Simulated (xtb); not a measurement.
**SiH2S2Cl2: frequency calculation**

System: SiH2S2Cl2.
Method: GFN2-xTB (xtb 6.7.1).

The geometry was optimised with GFN2-xTB.

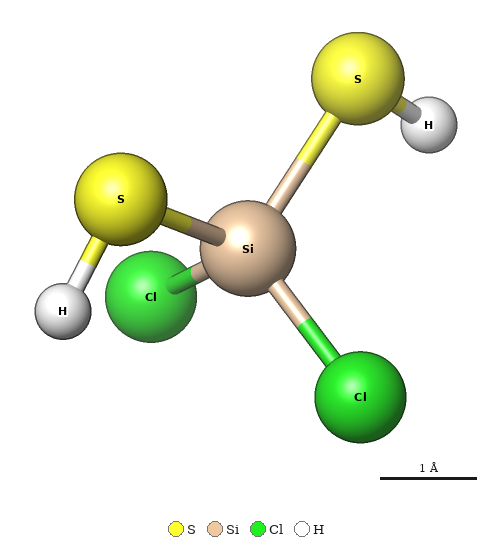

Figure 1. The structure as given in the input (ball-and-stick view, seen at a tilt). Bond lengths as drawn: Cl–Si 2.03 Å, H–S 1.33 Å and S–Si 2.15 Å.

### Input file (mol.coord)
```
$coord
     -2.839974906394      1.146931476819      2.418490391557  s
      0.021032651767      0.072924531149     -0.261008972333  si
      2.455736893474     -2.400330123500      1.854104787177  s
     -1.503692871887     -1.723203458524     -3.278863798838  cl
      1.930241852738      3.128970722633     -1.554998936171  cl
     -4.118639191361      2.624924073411      0.846691790139  h
      4.055314468924     -2.850236119251     -0.024453056053  h
$end
```

### File input.inp
```
$hess
   sccacc=0.005
$end
```

Launch command:
```bash
xtb mol.coord --input input.inp --hess --gfn 2 > mol.out
```

### What the program printed
```
* xtb version 6.7.1
   ID    Z sym.   atoms
    1   16 s      1, 3
    2   14 si     2
    3   17 cl     4, 5
    4    1 h      6, 7

           -------------------------------------------------
          |                Calculation Setup                |
           -------------------------------------------------

          program call               : xtb mol.coord --input input.inp --hess --gfn 2
          coordinate file            : mol.coord
          omp threads                :                     1

           -------------------------------------------------
          |                 G F N 2 - x T B                 |
           -------------------------------------------------

      * Hamiltonian:
        H0-scaling (s, p, d)           1.850000    2.230000    2.230000
        zeta-weighting                 0.500000
      * Dispersion:
        s8                             2.700000
        a1                             0.520000
        a2                             5.000000
        s9                             5.000000
      * Repulsion:
        kExp                           1.500000    1.000000
        rExp                           1.000000
      * Coulomb:
        alpha                          2.000000
        third order                    shell-resolved
        anisotropic                    true
        a3                             3.000000
        a5                             4.000000
        cn-shift                       1.200000
        cn-exp                         4.000000
        max-rad                        5.000000

          ...................................................
          :                      SETUP                      :
          :.................................................:
          :  # basis functions                  52          :
          :  # atomic orbitals                  47          :
          :  # shells                           17          :
          :  # electrons                        32          :
          :  max. iterations                   250          :
          :  Hamiltonian                  GFN2-xTB          :
          :  restarted?                      false          :
          :  GBSA solvation                  false          :
          :  PC potential                    false          :
          :  electronic temp.          300.0000000     K    :
          :  accuracy                    1.0000000          :
          :  -> integral cutoff          0.2500000E+02      :
          :  -> integral neglect         0.1000000E-07      :
          :  -> SCF convergence          0.1000000E-05 Eh   :
          :  -> wf. convergence          0.1000000E-03 e    :
          :  Broyden damping             0.4000000          :
          :  net charge                          0          :
          :  unpaired electrons                  0          :
          ...................................................

 iter      E             dE          RMSdq      gap      omega  full diag
   1    -18.3395108 -0.183395E+02  0.730E+00    5.72       0.0  T
   2    -18.4147196 -0.752088E-01  0.409E+00    4.71       1.0  T
   3    -18.4653565 -0.506369E-01  0.293E+00    5.26       1.0  T
   4    -18.5014523 -0.360958E-01  0.114E+00    4.82       1.0  T
   5    -18.5055293 -0.407700E-02  0.798E-01    4.90       1.0  T
   6    -18.5081070 -0.257770E-02  0.228E-01    5.01       1.0  T
   7    -18.5081918 -0.847735E-04  0.849E-02    5.02       1.0  T
   8    -18.5082141 -0.223119E-04  0.504E-02    5.02       1.0  T
   9    -18.5082192 -0.503917E-05  0.367E-02    5.02       1.0  T
  10    -18.5082184  0.790404E-06  0.295E-02    5.03       1.3  T
  11    -18.5082223 -0.391590E-05  0.617E-03    5.03       6.1  T
  12    -18.5082224 -0.154137E-06  0.274E-03    5.03      13.8  T
  13    -18.5082225 -0.423092E-07  0.910E-04    5.03      41.5  T
  14    -18.5082225 -0.142317E-08  0.583E-04    5.03      64.9  T

   *** convergence criteria satisfied after 14 iterations ***

         #    Occupation            Energy/Eh            Energy/eV
      -------------------------------------------------------------
         1        2.0000           -1.0957637             -29.8172
       ...           ...                  ...                  ...
        10        2.0000           -0.4875888             -13.2680
        11        2.0000           -0.4694219             -12.7736
        12        2.0000           -0.4599942             -12.5171
        13        2.0000           -0.4591873             -12.4951
        14        2.0000           -0.4427390             -12.0475
        15        2.0000           -0.4131006             -11.2410
        16        2.0000           -0.4079411             -11.1006 (HOMO)
        17                         -0.2232330              -6.0745 (LUMO)
        18                         -0.2217561              -6.0343
        19                         -0.2041854              -5.5562
        20                         -0.2023730              -5.5069
        21                         -0.1628896              -4.4325
       ...                                ...                  ...
        47                          0.7688171              20.9206
      -------------------------------------------------------------
                  HL-Gap            0.1847081 Eh            5.0262 eV
             Fermi-level           -0.3155871 Eh           -8.5876 eV

 SCC (total)                   0 d,  0 h,  0 min,  0.033 sec
 SCC setup                      ...        0 min,  0.000 sec (  0.525%)
 Dispersion                     ...        0 min,  0.000 sec (  0.124%)
 classical contributions        ...        0 min,  0.000 sec (  0.080%)
 integral evaluation            ...        0 min,  0.004 sec ( 12.773%)
 iterations                     ...        0 min,  0.020 sec ( 61.055%)
 molecular gradient             ...        0 min,  0.008 sec ( 24.550%)
 printout                       ...        0 min,  0.000 sec (  0.799%)

         :::::::::::::::::::::::::::::::::::::::::::::::::::::
         ::                     SUMMARY                     ::
         :::::::::::::::::::::::::::::::::::::::::::::::::::::
         :: total energy             -18.460055452739 Eh    ::
         :: gradient norm              0.000028633126 Eh/a0 ::
         :: HOMO-LUMO gap              5.026162178671 eV    ::
         ::.................................................::
         :: SCC energy               -18.508213471344 Eh    ::
         :: -> isotropic ES            0.034994237000 Eh    ::
         :: -> anisotropic ES          0.001827306999 Eh    ::
         :: -> anisotropic XC          0.001301529851 Eh    ::
         :: -> dispersion             -0.008468122346 Eh    ::
         :: repulsion energy           0.048158018605 Eh    ::
         :: add. restraining           0.000000000000 Eh    ::
         :: total charge               0.000000000000 e     ::
         :::::::::::::::::::::::::::::::::::::::::::::::::::::

           -------------------------------------------------
          |                Numerical Hessian                |
           -------------------------------------------------
step length          :   0.00500
SCC accuracy         :   0.00500
Hessian scale factor :   1.00000
frozen atoms in %    :   0.00000    0
RMS gradient         :   0.00003
estimated CPU  time      0.02 min

writing file <hessian>.

 projected vibrational frequencies (cm⁻¹)
eigval :       -0.00    -0.00     0.00     0.00     0.00     0.00
eigval :       58.99   108.27   110.58   123.25   158.11   162.05
eigval :      171.92   362.11   503.63   523.28   529.57   709.39
eigval :      746.27  2441.09  2443.56
           -------------------------------------------------
          |                Property Printout                |
           -------------------------------------------------

    * Orbital Energies and Occupations

         #    Occupation            Energy/Eh            Energy/eV
      -------------------------------------------------------------
         1        2.0000           -1.0957650             -29.8173
       ...           ...                  ...                  ...
         4        2.0000           -0.7367179             -20.0471
         5        2.0000           -0.6623534             -18.0236
         6        2.0000           -0.5246893             -14.2775
         7        2.0000           -0.5122776             -13.9398
         8        2.0000           -0.5060523             -13.7704
         9        2.0000           -0.4883805             -13.2895
        10        2.0000           -0.4875899             -13.2680
        11        2.0000           -0.4694232             -12.7737
        12        2.0000           -0.4599957             -12.5171
        13        2.0000           -0.4591879             -12.4951
        14        2.0000           -0.4427394             -12.0476
        15        2.0000           -0.4130999             -11.2410
        16        2.0000           -0.4079403             -11.1006 (HOMO)
        17                         -0.2232331              -6.0745 (LUMO)
        18                         -0.2217585              -6.0344
        19                         -0.2041874              -5.5562
        20                         -0.2023754              -5.5069
        21                         -0.1628900              -4.4325
        22                         -0.1484849              -4.0405
        23                         -0.0637140              -1.7337
        24                         -0.0559597              -1.5227
        25                         -0.0364370              -0.9915
        26                         -0.0333807              -0.9083
        27                         -0.0281065              -0.7648
       ...                                ...                  ...
        47                          0.7688145              20.9205
      -------------------------------------------------------------
                  HL-Gap            0.1847072 Eh            5.0261 eV
             Fermi-level           -0.3155867 Eh           -8.5876 eV

     #   Z          covCN         q      C6AA      α(0)
     1  16 s        1.804    -0.285   153.369    20.844
     2  14 si       3.357     0.571   109.519    20.844
     3  16 s        1.804    -0.285   153.369    20.844
     4  17 cl       0.811    -0.173   104.489    15.637
     5  17 cl       0.811    -0.174   104.500    15.638
     6   1 h        0.923     0.173     1.245     1.745
     7   1 h        0.923     0.173     1.245     1.745

 Mol. C6AA /au·bohr⁶  :       3327.244779
 Mol. C8AA /au·bohr⁸  :     159957.191726
 Mol. α(0) /au        :         97.298281

Wiberg/Mayer (AO) data.
largest (>0.10) Wiberg bond orders for each atom

 ---------------------------------------------------------------------------
     #   Z sym  total        # sym  WBO       # sym  WBO       # sym  WBO
 ---------------------------------------------------------------------------
     1  16 s    2.126 --     2 si   0.981     6 h    0.946
     2  14 si   4.189 --     4 cl   1.092     5 cl   1.092     3 s    0.981
                             1 s    0.981
     3  16 s    2.126 --     2 si   0.981     7 h    0.946
     4  17 cl   1.289 --     2 si   1.092
     5  17 cl   1.289 --     2 si   1.092
     6   1 h    0.970 --     1 s    0.946
     7   1 h    0.970 --     3 s    0.946
 ---------------------------------------------------------------------------

Topologies differ in total number of bonds
Writing topology from bond orders to xtbtopo.mol

molecular dipole:
                 x           y           z       tot (Debye)
 q only:        0.036       0.115      -0.387
   full:        0.098       0.317      -1.075       2.859
molecular quadrupole (traceless):
                xx          xy          yy          xz          yz          zz
 q only:        3.928      -4.144       0.391      -0.446       1.095      -4.319
  q+dip:        3.711      -2.280       1.505       0.187       1.940      -5.216
   full:        4.078      -3.538       0.939      -0.184       1.553      -5.017
Molecule has the following symmetry elements: (C2) 2*(sigma)
It seems to be the C2v point group

           -------------------------------------------------
          |               Frequency Printout                |
           -------------------------------------------------
 projected vibrational frequencies (cm⁻¹)
eigval :       -0.00    -0.00     0.00     0.00     0.00     0.00
eigval :       58.99   108.27   110.58   123.25   158.11   162.05
eigval :      171.92   362.11   503.63   523.28   529.57   709.39
eigval :      746.27  2441.09  2443.56
 reduced masses (amu)
   1: 32.88   2: 34.06   3: 32.13   4: 32.93   5: 32.52   6: 31.84   7:  9.03   8: 31.63
   9:  3.12  10: 26.87  11: 32.90  12: 31.78  13: 30.91  14: 33.50  15: 30.70  16: 27.78
  17: 29.58  18:  2.94  19:  4.42  20:  1.94  21:  1.95
 IR intensities (km·mol⁻¹)
   1:  0.19   2:  0.80   3:  0.03   4:  0.16   5:  0.02   6:  0.50   7:  0.00   8:  0.75
   9: 42.18  10:  0.00  11:  9.82  12: 46.93  13: 26.89  14:  0.03  15: 89.86  16: 72.17
  17:100.39  18:  5.95  19: 27.52  20: 34.68  21:111.30
 Raman intensities (Ä⁴*amu⁻¹)
   1:  0.00   2:  0.00   3:  0.00   4:  0.00   5:  0.00   6:  0.00   7:  0.00   8:  0.00
   9:  0.00  10:  0.00  11:  0.00  12:  0.00  13:  0.00  14:  0.00  15:  0.00  16:  0.00
  17:  0.00  18:  0.00  19:  0.00  20:  0.00  21:  0.00
 output can be read by thermo (or use thermo option).
 writing <g98.out> molden fake output.
 recommended (thermochemical) frequency scaling factor: 1.0
           -------------------------------------------------
          |             Thermodynamic Functions             |
           -------------------------------------------------

c2v symmetry found (for desy threshold:  0.10E+00) used in thermo

          ...................................................
          :                      SETUP                      :
          :.................................................:
          :  # frequencies                          15      :
          :  # imaginary freq.                       0      :
          :  linear?                             false      :
          :  only rotor calc.                    false      :
          :  symmetry                              c2v      :
          :  rotational number                       2      :
          :  scaling factor                  1.0000000      :
          :  rotor cutoff                   50.0000000 cm⁻¹ :
          :  imag. cutoff                  -20.0000000 cm⁻¹ :
          :.................................................:

    mode    ω/cm⁻¹     T·S(HO)/kcal·mol⁻¹    T·S(FR)/kcal·mol⁻¹   T·S(vib)
   ------------------------------------------------------------------------
       1     58.99    -1.33886 ( 65.96%)    -1.00734 ( 34.04%)    -1.22602
       2    108.27    -0.98383 ( 95.65%)    -0.82757 (  4.35%)    -0.97703
       3    110.58    -0.97157 ( 95.99%)    -0.82130 (  4.01%)    -0.96554
       4    123.25    -0.90898 ( 97.36%)    -0.78918 (  2.64%)    -0.90582
       5    158.11    -0.76692 ( 99.01%)    -0.71542 (  0.99%)    -0.76641
       6    162.05    -0.75306 ( 99.10%)    -0.70814 (  0.90%)    -0.75266
       7    171.92    -0.71984 ( 99.29%)    -0.69061 (  0.71%)    -0.71963
   ------------------------------------------------------------------------

   temp. (K)  partition function   enthalpy   heat capacity  entropy
                                   cal/mol     cal/K/mol   cal/K/mol   J/K/mol
 298.15  VIB   545.                 3754.722     19.720     24.679
         ROT  0.307E+06              888.752      2.981     28.087
         INT  0.167E+09             4643.475     22.701     52.767
         TR   0.205E+28             1481.254      4.968     41.194
         TOT                        6124.7288    27.6690    93.9613   393.1339

       T/K    H(0)-H(T)+PV         H(T)/Eh          T*S/Eh         G(T)/Eh
   ------------------------------------------------------------------------
    298.15    0.976038E-02    0.306103E-01    0.446440E-01   -0.140337E-01
   ------------------------------------------------------------------------

         :::::::::::::::::::::::::::::::::::::::::::::::::::::
         ::                  THERMODYNAMIC                  ::
         :::::::::::::::::::::::::::::::::::::::::::::::::::::
         :: total free energy         -18.474089141199 Eh   ::
         ::.................................................::
         :: total energy              -18.460055454000 Eh   ::
         :: zero point energy           0.020849963660 Eh   ::
         :: G(RRHO) w/o ZPVE           -0.034883650860 Eh   ::
         :: G(RRHO) contrib.           -0.014033687199 Eh   ::
         :::::::::::::::::::::::::::::::::::::::::::::::::::::

           -------------------------------------------------
          | TOTAL ENERGY              -18.460055454000 Eh   |
          | TOTAL ENTHALPY            -18.429445113766 Eh   |
          | TOTAL FREE ENERGY         -18.474089141199 Eh   |
          | GRADIENT NORM               0.000028035388 Eh/α |
          | HOMO-LUMO GAP               5.026139122625 eV   |
           -------------------------------------------------

------------------------------------------------------------------------
------------------------------------------------------------------------
 total:
 *  cpu-time:     0 d,  0 h,  0 min,  1.174 sec
 * ratio c/w:     0.995 speedup
 SCF:
 *  cpu-time:     0 d,  0 h,  0 min,  0.032 sec
 * ratio c/w:     0.967 speedup
 analytical hessian:
 *  cpu-time:     0 d,  0 h,  0 min,  1.118 sec
 * ratio c/w:     0.996 speedup
```

### File vibspectrum
```
$vibrational spectrum
#  mode     symmetry     wave number   IR intensity    selection rules
#                         cm**(-1)      (km*mol⁻¹)        IR
     1                      -0.00         0.00000          -
     2                      -0.00         0.00000          -
     3                       0.00         0.00000          -
     4                       0.00         0.00000          -
     5                       0.00         0.00000          -
     6                       0.00         0.00000          -
     7        a             58.99         0.00053         NO
     8        a            108.27         0.75035         YES
     9        a            110.58        42.17982         YES
    10        a            123.25         0.00059         NO
    11        a            158.11         9.81502         YES
    12        a            162.05        46.92819         YES
    13        a            171.92        26.89166         YES
    14        a            362.11         0.02676         YES
    15        a            503.63        89.85513         YES
    16        a            523.28        72.16833         YES
    17        a            529.57       100.38695         YES
    18        a            709.39         5.95179         YES
    19        a            746.27        27.52057         YES
    20        a           2441.09        34.67516         YES
    21        a           2443.56       111.29736         YES
$end
```

### Standard error
```
normal termination of xtb
```

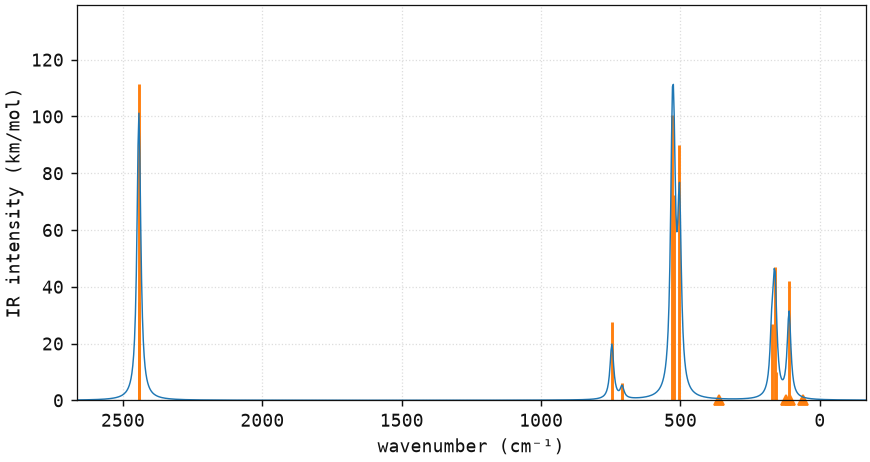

Figure 2. Harmonic infrared spectrum, unscaled: sticks (degenerate modes added up, dark ones marked on the axis) with a Lorentzian envelope of 16 cm⁻¹ full width, scaled to the tallest stick. 15 modes from 59 to 2444 cm⁻¹, none imaginary. The strongest line is at 2444 cm⁻¹ (111 km/mol). All modes, in cm⁻¹ (km/mol): 59 (0.0), 108 (0.8), 111 (42), 123 (0.0), 158 (9.8), 162 (47), 172 (27), 362 (0.0), 504 (90), 523 (72), 530 (100), 709 (6.0), 746 (28), 2441 (35), 2444 (111).

### Summary

```json
{"quantity": "outcome", "value": "converged"}
{"quantity": "electrons treated", "value": "32"}
{"quantity": "total energy", "value": "−18.460055 hartree"}
{"quantity": "dispersion energy", "value": "−0.008468 hartree"}
{"quantity": "basis functions", "value": "52"}
{"quantity": "HOMO", "value": "−11.10 eV"}
{"quantity": "LUMO", "value": "−6.07 eV"}
{"quantity": "zero-point energy", "value": "0.020850 hartree"}
{"quantity": "dipole moment", "value": "2.86 D"}
{"quantity": "wavenumbers, lowest and highest", "value": "59 and 2444 cm⁻¹"}
{"quantity": "hardware", "value": "1 thread of Intel Xeon @ 2.50GHz (Skylake/Cascade Lake), 189 GiB of memory available, shared host"}
{"quantity": "wall time", "value": "1.3 s"}
{"quantity": "peak memory", "value": "0.071 GiB"}
```
